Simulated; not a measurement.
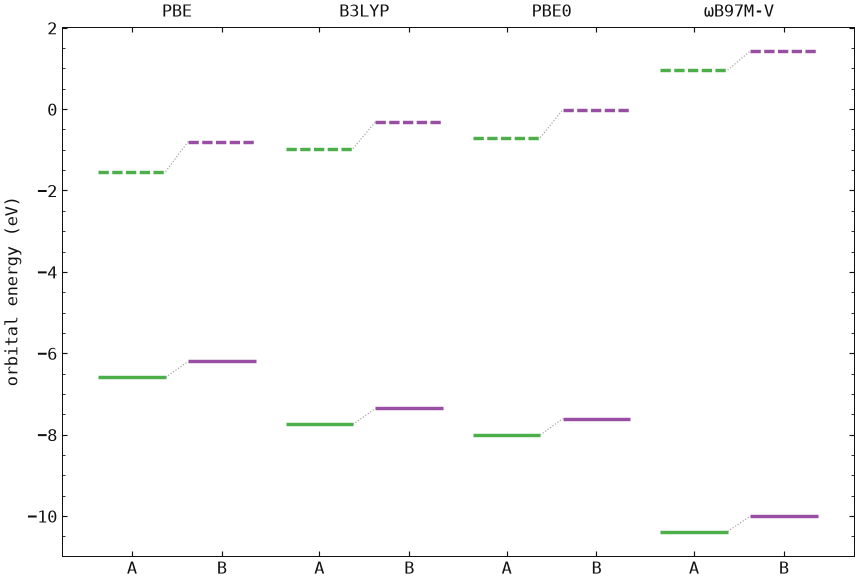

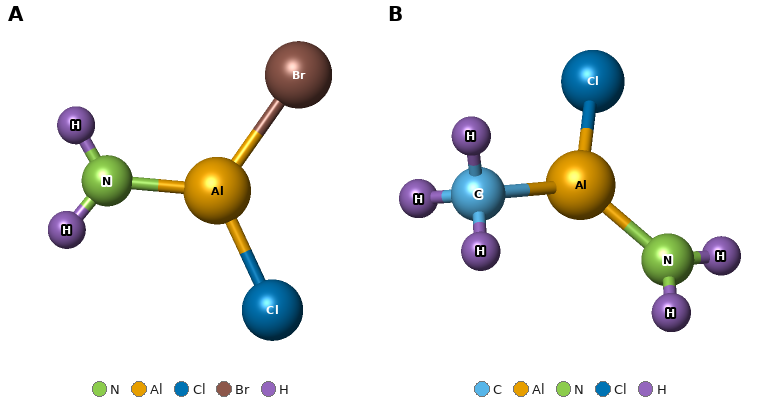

One change: A, AlNH₂BrCl (SMILES [NH2][Al]([Cl])[Br]), becomes B, CH₅AlClN (SMILES [CH3][Al]([NH2])[Cl]). Br on Al is replaced by CH₃. HOMO (solid) and LUMO (dashed) computed in def2-TZVPP at PBE0-D4/def2-TZVP geometries, both minima by their frequencies, gas phase. Empty levels above zero depend strongly on the basis.

### What does the change do to HOMO and LUMO?

PBE: the HOMO rises by 0.39 eV, the LUMO rises by 0.74 eV, and the separation goes from 5.06 to 5.40 eV. B3LYP: the HOMO rises by 0.39 eV, the LUMO rises by 0.66 eV, and the separation goes from 6.78 to 7.04 eV. PBE0: the HOMO rises by 0.40 eV, the LUMO rises by 0.69 eV, and the separation goes from 7.31 to 7.59 eV. ωB97M-V: the HOMO rises by 0.38 eV, the LUMO rises by 0.47 eV, and the separation goes from 11.34 to 11.43 eV.

### Do the functionals agree on the effect?

They agree on the direction for both levels; the HOMO shift lies between 0.38 and 0.40 eV and the LUMO shift between 0.47 and 0.74 eV, while the separations themselves differ by up to 6.3 eV between functionals.
